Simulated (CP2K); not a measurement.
# NEXAFS of borane carbonyl from linear-response TDDFT

Wanted: line positions and strengths at the C K and B K edges of borane carbonyl.

Program: CP2K 2026.2. Level of theory: linear-response TDDFT with core-valence separation, all-electron GAPW. Results are calculated unless marked as measured.

### Step 1. The starting structure

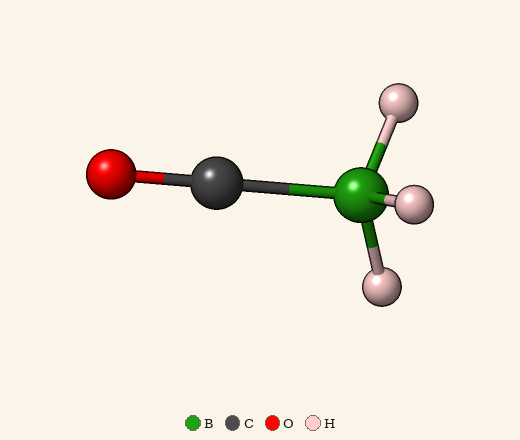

Start, viewed tilted; boron green, carbon dark grey, oxygen red, hydrogen pink.

Bond lengths: B1–C2 1.544 Å, C2–O3 1.128 Å, B1–H4 1.191 Å, B1–H5 1.191 Å, B1–H6 1.191 Å. Angles: B1–C2–O3 180.0°, C2–B1–H4 109.5°, C2–B1–H5 109.5°, C2–B1–H6 109.5°, H4–B1–H5 109.5°, H4–B1–H6 109.5°, H5–B1–H6 109.5°.

### Step 2. Relaxing the start structure

The start structure is a rough guess, built from the bonding pattern.

The input, run.inp:

```
&GLOBAL
  PROJECT mol
  RUN_TYPE GEO_OPT
  PRINT_LEVEL LOW
  PREFERRED_DIAG_LIBRARY SCALAPACK
&END GLOBAL
&MOTION
  &GEO_OPT
    OPTIMIZER BFGS
    MAX_ITER 60
    MAX_FORCE 6.0E-4
    MAX_DR 6.0E-3
    RMS_DR 3.0E-3
  &END GEO_OPT
&END MOTION
&FORCE_EVAL
  &DFT
    BASIS_SET_FILE_NAME BASIS_MOLOPT_UZH
    POTENTIAL_FILE_NAME POTENTIAL_UZH
    CHARGE 0
    &MGRID
      CUTOFF 320
      REL_CUTOFF 40
    &END MGRID
    &SCF
      EPS_SCF 1.0E-6
      MAX_SCF 60
    &END SCF
    &XC
      &XC_FUNCTIONAL PBE
      &END XC_FUNCTIONAL
    &END XC
  &END DFT
  &SUBSYS
    &CELL
      ABC 11 11 11
      PERIODIC XYZ
    &END CELL
    &TOPOLOGY
      &CENTER_COORDINATES
      &END CENTER_COORDINATES
    &END TOPOLOGY
    &COORD
      B    -0.504100    0.004000   -0.008700
      C     1.039400   -0.008300    0.017900
      O     2.167200   -0.017400    0.037200
      H    -0.895600   -0.861800   -0.726800
      H    -0.921300   -0.174200    1.092600
      H    -0.885600    1.057700   -0.412200
    &END COORD
    &KIND B
      BASIS_SET TZV2P-MOLOPT-PBE-GTH-q3
      POTENTIAL GTH-PBE-q3
    &END KIND
    &KIND C
      BASIS_SET TZV2P-MOLOPT-PBE-GTH-q4
      POTENTIAL GTH-PBE-q4
    &END KIND
    &KIND O
      BASIS_SET TZV2P-MOLOPT-PBE-GTH-q6
      POTENTIAL GTH-PBE-q6
    &END KIND
    &KIND H
      BASIS_SET TZV2P-MOLOPT-PBE-GTH-q1
      POTENTIAL GTH-PBE-q1
    &END KIND
  &END SUBSYS
&END FORCE_EVAL
```

Started as:

```bash
$ OMP_NUM_THREADS=2 cp2k.psmp -i run.inp -o run.out
```

Numbers of over 12 decimals in the logs are rounded to 6 here.

What it wrote:

```text
 [... set-up and first SCF ...]
    15 DIIS/Diag.  0.88E-06    0.7     0.00000057       -26.2896776504 -1.75E-11
  *** SCF run converged in    15 steps ***
  Electronic density on regular grids:        -15.9999999904        0.0000000096
  Core density on regular grids:               15.9999999987       -0.0000000013
  Total charge density on r-space grids:        0.0000000083
  Total charge density g-space grids:           0.0000000083
  Overlap energy of the core charge distribution:               9.12896e-06
[...]
Total charge density on r-space grids:        0.0000000870
  Total charge density g-space grids:           0.0000000870
  Overlap energy of the core charge distribution:               6.1148e-06
  Self energy of the core charge distribution:                -65.146696
  Core Hamiltonian energy:                                     19.283178
  Hartree energy:                                              26.814136
  Exchange-correlation energy:                                 -7.244379
  Total energy:                                               -26.293755
 ENERGY| Total FORCE_EVAL ( QS ) energy [hartree]            -26.293755
```

The job ended after 1.9 min (2 threads of Arm Neoverse V2, shared host; peak memory 0.72 GiB; 3.1 min of CPU time).

The optimisation converged. Bond lengths (Å): B1–C2 1.501, C2–O3 1.148, B–H 1.212.

### Step 3. C K edge, PBEh(45%), aug-cc-pVTZ

One atom of each bonding pattern is excited: C2 (bonded to B and O).

The input, run.inp:

```
&GLOBAL
  PROJECT mol
  RUN_TYPE ENERGY
  PRINT_LEVEL LOW
  PREFERRED_DIAG_LIBRARY SCALAPACK
&END GLOBAL
&FORCE_EVAL
  &DFT
    BASIS_SET_FILE_NAME EMSL_BASIS_SETS
    POTENTIAL_FILE_NAME POTENTIAL
    AUTO_BASIS RI_XAS MEDIUM
    CHARGE 0
    &MGRID
      CUTOFF 300
      REL_CUTOFF 50
      NGRIDS 5
    &END MGRID
    &QS
      METHOD GAPW
    &END QS
    &POISSON
      PERIODIC NONE
      PSOLVER WAVELET
    &END POISSON
    &SCF
      SCF_GUESS ATOMIC
      EPS_SCF 1.0E-07
      MAX_SCF 60
    &END SCF
    &XC
      &XC_FUNCTIONAL
        &HYB_GGA_XC_PBEH
          _BETA 0.45
        &END HYB_GGA_XC_PBEH
      &END XC_FUNCTIONAL
      &HF
        FRACTION 0.45
        &MEMORY
          MAX_MEMORY 3600
        &END MEMORY
      &END HF
    &END XC
    &XAS_TDP
      &DONOR_STATES
        DEFINE_EXCITED BY_INDEX
        ATOM_LIST 2
        STATE_TYPES 1s
        N_SEARCH 3
        LOCALIZE
      &END DONOR_STATES
      TAMM_DANCOFF T
      N_EXCITED 30
      GRID C 150 200
      &KERNEL
        RI_REGION 3
        &XC_FUNCTIONAL
          &HYB_GGA_XC_PBEH
            _BETA 0.45
          &END HYB_GGA_XC_PBEH
        &END XC_FUNCTIONAL
        &EXACT_EXCHANGE
          FRACTION 0.45
        &END EXACT_EXCHANGE
      &END KERNEL
    &END XAS_TDP
    &LOCALIZE
    &END LOCALIZE
  &END DFT
  &SUBSYS
    &CELL
      ABC 11 11 11
      PERIODIC NONE
    &END CELL
    &TOPOLOGY
      &CENTER_COORDINATES
      &END CENTER_COORDINATES
    &END TOPOLOGY
    &COORD
      B    -0.531540   -0.000745   -0.001176
      C     0.969393   -0.001435    0.006629
      O     2.117480    0.000329    0.008759
      H    -0.847609   -0.903590   -0.746041
      H    -0.863554   -0.188887    1.149302
      H    -0.844170    1.094328   -0.417472
    &END COORD
    &KIND B
      BASIS_SET aug-cc-pVTZ
      POTENTIAL ALL
    &END KIND
    &KIND C
      BASIS_SET aug-cc-pVTZ
      POTENTIAL ALL
    &END KIND
    &KIND O
      BASIS_SET aug-cc-pVTZ
      POTENTIAL ALL
    &END KIND
    &KIND H
      BASIS_SET aug-cc-pVTZ
      POTENTIAL ALL
    &END KIND
  &END SUBSYS
&END FORCE_EVAL
```

What it wrote:

```text
[banner, memory and clock lines left out]
 [... set-up lines ...]
 [... banner ...]
 TOTAL NUMBERS AND MAXIMUM NUMBERS
  Total number of            - Atomic kinds:                                   4
                             - Atoms:                                          6
                             - Shell sets:                                    66
                             - Shells:                                        69
                             - Primitive Cartesian functions:                 99
                             - Cartesian basis functions:                    240
                             - Spherical basis functions:                    207
  Maximum angular momentum of the orbital basis functions:                     3
 SCF PARAMETERS         Density guess:                                    ATOMIC
                        max_scf:                                              60
                        max_scf_history:                                       0
                        max_diis:                                              4
                        eps_scf:                                        1.00E-07
                        eps_scf_history:                                0.00E+00
                        eps_diis:                                       1.00E-01
                        eps_eigval:                                     1.00E-05
                        level_shift [a.u.]:                             0.000000
                        Mixing method:                           DIRECT_P_MIXING
                        No outer SCF
 Extrapolation method: initial_guess
 Number of electrons:                                                         22
 Number of occupied orbitals:                                                 11
 Number of molecular orbitals:                                                11
 Number of orbital functions:                                                207
 Number of independent orbital functions:                                    207
 SCF WAVEFUNCTION OPTIMIZATION
  Step     Update method      Time    Convergence         Total energy    Change
     1 P_Mix/Diag. 0.40E+00   15.3     0.60844368      -140.3077914444 -1.40E+02
     2 P_Mix/Diag. 0.40E+00    2.0     0.35639802      -140.0405779656  2.67E-01
     3 P_Mix/Diag. 0.40E+00    2.0     0.20640258      -139.9329923945  1.08E-01
     4 P_Mix/Diag. 0.40E+00    2.0     0.12090625      -139.8890559214  4.39E-02
     5 P_Mix/Diag. 0.40E+00    2.0     0.07110757      -139.8704047099  1.87E-02
     6 DIIS/Diag.  0.45E-02    2.0     0.04220449      -139.8620754449  8.33E-03
     7 DIIS/Diag.  0.11E-02    2.0     0.00188066      -139.8538209956  8.25E-03
     8 DIIS/Diag.  0.76E-03    2.0     0.00031675      -139.8538214944 -4.99E-07
     9 DIIS/Diag.  0.42E-03    2.0     0.00016612      -139.8538219059 -4.11E-07
    10 DIIS/Diag.  0.13E-03    2.0     0.00002214      -139.8538220408 -1.35E-07
    11 DIIS/Diag.  0.28E-04    2.0     0.00000579      -139.8538220469 -6.06E-09
    12 DIIS/Diag.  0.25E-04    2.0     0.00000205      -139.8538220470 -1.18E-10
    13 DIIS/Diag.  0.13E-05    2.0     0.00000059      -139.8538220472 -1.82E-10
    14 DIIS/Diag.  0.28E-06    2.0     0.00000012      -139.8538220472 -1.45E-12
    15 DIIS/Diag.  0.14E-06    2.0     0.00000008      -139.8538220472  2.84E-14
  *** SCF run converged in    15 steps ***
  Electronic density on regular grids:        -16.4352750307        5.5647249693
  Core density on regular grids:               22.0000000000       -0.0000000000
  Hard and soft densities (Lebedev):         -128.3595965065     -122.7948721605
  Total Rho_soft + Rho1_hard - Rho1_soft      -21.9999993767
  Total charge density (r-space):               0.0000006233
  Total Rho_soft + Rho0_soft (g-space):         0.0000005162
  Overlap energy of the core charge distribution:               2.30817e-05
  Self energy of the core charge distribution:               -122.506627
  Core Hamiltonian energy:                                    -19.045072
  Hartree energy:                                              41.829693
  Exchange-correlation energy:                                 -4.385228
  Hartree-Fock Exchange energy:                                -8.208176
  GAPW| Exc from hard and soft atomic rho1:                    -6.323731
  GAPW| local Eh = 1 center integrals:                        -21.214704
  Total energy:                                              -139.853822
  !===========================================================================!
  !                              XAS TDP                                      !
  !    Starting TDDFPT driven X-rays absorption spectroscopy calculations     !
  !===========================================================================!
  # Create and initialize the XAS_TDP environment
 LOCALIZE| The spread relative to a set of orbitals is computed
 LOCALIZE| Orbitals to be localized: Those with index between          1 and        3
 LOCALIZE| Spread defined by the Berry phase operator
 LOCALIZE| Optimal unitary transformation generated by Jacobi algorithm
  XAS_TDP| Reference calculation: Restricted Closed-Shell Kohn-Sham
  XAS_TDP| Tamm-Dancoff Approximation (TDA): On
  XAS_TDP| Transition Dipole Representation: VELOCITY
  XAS_TDP| EPS_PGF_XAS: 1.0E-05 (= EPS_PGF_ORB)
  XAS_TDP| EPS_FILTER: 1.0E-10
  XAS_TDP| Radial Grid(s) Info: Kind,  na,  nr
                                   C, 150, 200
  XAS_TDP| RI Region's Radius:  3.00 Ang
  XAS_TDP| XC Kernel Functional(s) used for the kernel:
 [... set-up lines ...]
  XAS_TDP| Exact Exchange Kernel: Yes
  EXACT_EXCHANGE| Scale: 0.450
  EXACT_EXCHANGE| Potential : Coulomb
  EXACT_EXCHANGE| EPS_SCREENING: 1.0E-08
  XAS_TDP| Overlap matrix occupation:  1.00
  # Localizing core orbitals for better identification
    Spread Functional     sum_in -w_i ln(|z_in|^2)    sum_in w_i(1-|z_in|^2)
                          sum_in w_i(1-|z_in|^2)/n
    Initial Spread (Berry) :                 0.2984788655        0.2979616722
                                             0.0993205574
    Localization by iterative Jacobi rotation
    Localization  for spin   1 converged in      1 iterations
    Spread Functional     sum_in -w_i ln(|z_in|^2)    sum_in w_i(1-|z_in|^2)
                          sum_in w_i(1-|z_in|^2)/n
    Total Spread (Berry) :                   0.2984785206        0.2979613285
                                             0.0993204428
  # Diagonalize localized MOs wrt the KS matrix in the subspace of each excited
    atom for better donor state identification.
  # Assign the relevant subset of the    3  lowest energy MOs to excited atoms
                    Associated    Associated        Distance to   MO spread (Ang^2)
  Spin  MO index    atom index     atom kind    MO center (Ang)   -w_i ln(|z_ij|^2)
     1         2             2             C          2.598E-04           2.760E-02
  # Integrating the xc kernel on the atomic grids ...
      Excited atom, natoms in RI_REGION:
                 2                    6
  # Computing the RI 3-center Coulomb integrals ...
  # Computing the RI 3-center Exchange integrals for batch    1(/   1) of 1 atoms of kind: C
  # Start of calculations for donor state of type 1s for atom   2 of kind C
    The following localized MO(s) have been associated with the donor state(s)
    based on the overlap with the components of a minimal STO basis:
                                             Spin   MO index     overlap(sum)
                                                1          2          1.01055
    The next best overlap for spin 1 is 0.00000 for MO with index    1
    Mulliken population analysis retricted to the associated MO(s) yields:
                                                  Spin  MO index     charge
                                                     1         2      1.012
    Calculations done:
    First singlet XAS excitation energy (eV):                282.479065
  !===========================================================================!
  !     End of TDDFPT driven X-rays absorption spectroscopy calculations      !
  !===========================================================================!
 ENERGY| Total FORCE_EVAL ( QS ) energy [hartree]           -139.853822
```

Wall time 51 s (2 threads); peak memory 2.3 GiB; 91 s of CPU time.

207 basis functions. The leading line of an atom is its first one with 35 % of the strongest within 2.5 eV of its lowest line over the strength cut. The first lines with a strength over 0.0015, states within 0.01 eV together:

```tsv
atom	energy (eV)	states	strength, one atom
C2 (bonded to B and O)	282.48	2	0.1637
	289.86	2	0.0022
	291.06	2	0.0033
	292.06	1	0.0024
	292.08	2	0.0026
	293.41	1	0.0016
	293.80	2	0.0095
```

On this uncorrected scale the thresholds (GW2X ionisation energy less its shift, from the run below) lie at C2 290.7 eV; lines above them are discretised continuum.

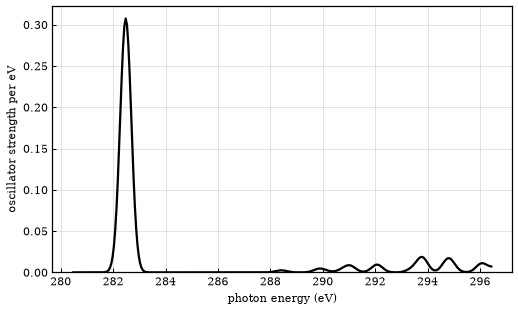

The C K spectrum of all atoms, Gaussian full width 0.5 eV.

### Step 4. GW2X correction, C K edge

Changed: GW2X switched on. The orbitals of the earlier run with this functional and basis are copied in, so most of the SCF is skipped.

run.inp: that of step 3 with these lines changed.

```diff
@@ -25,3 +25,3 @@
     &SCF
-      SCF_GUESS ATOMIC
+      SCF_GUESS RESTART
       EPS_SCF 1.0E-07
@@ -64,2 +64,4 @@
       &END KERNEL
+      &GW2X
+      &END GW2X
     &END XAS_TDP
```

What it wrote:

```text
 [... SCF ...]
 Total energy:                                              -139.853822
 [...]
  # Start of calculations for donor state of type 1s for atom   2 of kind C
    The following localized MO(s) have been associated with the donor state(s)
    based on the overlap with the components of a minimal STO basis:
                                             Spin   MO index     overlap(sum)
                                                1          2          1.01055
    The next best overlap for spin 1 is 0.00000 for MO with index    1
    Mulliken population analysis retricted to the associated MO(s) yields:
                                                  Spin  MO index     charge
                                                     1         2      1.012
    - GW2X correction for donor MO with spin  1 and MO index    2:
                             iteration                convergence (eV)
                                     1                       11.446196
                                     2                        1.472740
                                     3                        0.010734
                                     4                        0.000001
      Final GW2X shift for this donor MO (eV):   6.202584
    Calculations done:
    First singlet XAS excitation energy (eV):                288.681648
    Ionization potentials for XPS (GW2X):                    296.942603
  !===========================================================================!
  !     End of TDDFPT driven X-rays absorption spectroscopy calculations      !
  !===========================================================================!
 ENERGY| Total FORCE_EVAL ( QS ) energy [hartree]           -139.177079
```

The job ended after 25 s (2 threads; peak memory 2.5 GiB; 43 s of CPU time).

The closing ENERGY line (-139.177 Ha) differs from the SCF total energy (-139.854 Ha); it is printed after the GW2X step and isn't used here.

Against PBEh(45%) in aug-cc-pVTZ, the leading line moves by +6.20 eV, to 288.68 eV.

```tsv
atom	GW2X shift (eV)	core ionisation energy (eV)	leading line (eV)	term value (eV)
C2	6.20	296.94	288.68	8.26
```

### Step 5. B K edge, PBEh(45%), aug-cc-pVTZ

One atom of each bonding pattern is excited: B1 (bonded to C and 3 H).

run.inp: that of step 4 with these lines changed.

```diff
@@ -45,3 +45,3 @@
         DEFINE_EXCITED BY_INDEX
-        ATOM_LIST 2
+        ATOM_LIST 1
         STATE_TYPES 1s
@@ -52,3 +52,3 @@
       N_EXCITED 30
-      GRID C 150 200
+      GRID B 150 200
       &KERNEL
@@ -64,4 +64,2 @@
       &END KERNEL
-      &GW2X
-      &END GW2X
     &END XAS_TDP
```

What it wrote:

```text
 [... SCF ...]
 Total energy:                                              -139.853822
 [...]
  # Start of calculations for donor state of type 1s for atom   1 of kind B
    The following localized MO(s) have been associated with the donor state(s)
    based on the overlap with the components of a minimal STO basis:
                                             Spin   MO index     overlap(sum)
                                                1          3          0.99979
    The next best overlap for spin 1 is 0.00000 for MO with index    1
    Mulliken population analysis retricted to the associated MO(s) yields:
                                                  Spin  MO index     charge
                                                     1         3      1.000
    Calculations done:
    First singlet XAS excitation energy (eV):                184.911095
  !===========================================================================!
  !     End of TDDFPT driven X-rays absorption spectroscopy calculations      !
  !===========================================================================!
 ENERGY| Total FORCE_EVAL ( QS ) energy [hartree]           -139.853822
```

Run time: 25 s. Hardware: 2 threads; peak memory 2.3 GiB.

207 basis functions. The leading line of an atom is its first one with 35 % of the strongest within 2.5 eV of its lowest line over the strength cut. The first lines with a strength over 0.0015, states within 0.01 eV together:

```tsv
atom	energy (eV)	states	strength, one atom
B1 (bonded to C and 3 H)	188.58	2	0.0208
	188.99	1	0.0275
	189.22	2	0.0207
	190.52	1	0.0137
	190.70	1	0.0089
	191.63	2	0.0567
	192.57	3	0.0045
```

On this uncorrected scale the thresholds (GW2X ionisation energy less its shift, from the run below) lie at B1 189.5 eV; lines above them are discretised continuum.

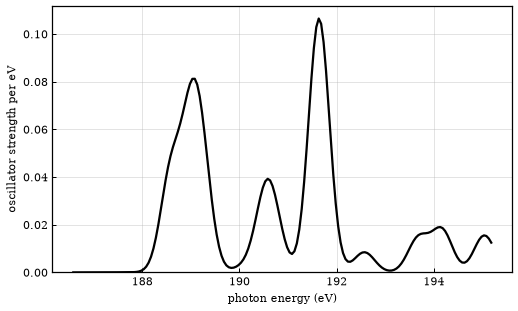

The B K spectrum of all atoms, Gaussian full width 0.5 eV.

### Step 6. GW2X correction, B K edge

Changed: GW2X switched on. The orbitals of the earlier run with this functional and basis are copied in, so most of the SCF is skipped.

run.inp: that of step 5 with these lines changed.

```diff
@@ -64,2 +64,4 @@
       &END KERNEL
+      &GW2X
+      &END GW2X
     &END XAS_TDP
```

What it wrote:

```text
 [... SCF ...]
 Total energy:                                              -139.853822
 [...]
  # Start of calculations for donor state of type 1s for atom   1 of kind B
    The following localized MO(s) have been associated with the donor state(s)
    based on the overlap with the components of a minimal STO basis:
                                             Spin   MO index     overlap(sum)
                                                1          3          0.99979
[...]
4                       -0.000001
      Final GW2X shift for this donor MO (eV):   5.778729
    Calculations done:
    First singlet XAS excitation energy (eV):                190.689825
    Ionization potentials for XPS (GW2X):                    195.280540
  !===========================================================================!
  !     End of TDDFPT driven X-rays absorption spectroscopy calculations      !
  !===========================================================================!
 ENERGY| Total FORCE_EVAL ( QS ) energy [hartree]           -139.177079
```

It took 27 s on 2 threads; peak memory 2.5 GiB; 46 s of CPU time.

The closing ENERGY line (-139.177 Ha) differs from the SCF total energy (-139.854 Ha); it is printed after the GW2X step and isn't used here.

Against PBEh(45%) in aug-cc-pVTZ, the leading line moves by +5.78 eV, to 194.36 eV.

```tsv
atom	GW2X shift (eV)	core ionisation energy (eV)	leading line (eV)	term value (eV)
B1	5.78	195.28	194.36	0.92
```

[end of part 1 of 2]

[Banner, clock and machine lines of the logs are left out without a mark of their own.]

[Logs are printed without paths, hosts, clocks, repeated set-up lines and the standing remarks that a program may print on its own settings, such as how far it seeks lower states.]

[Hosts, paths, dates, database ids (printed as entryN), source tags and the programs' standing remarks are cut or masked in the printed files.]
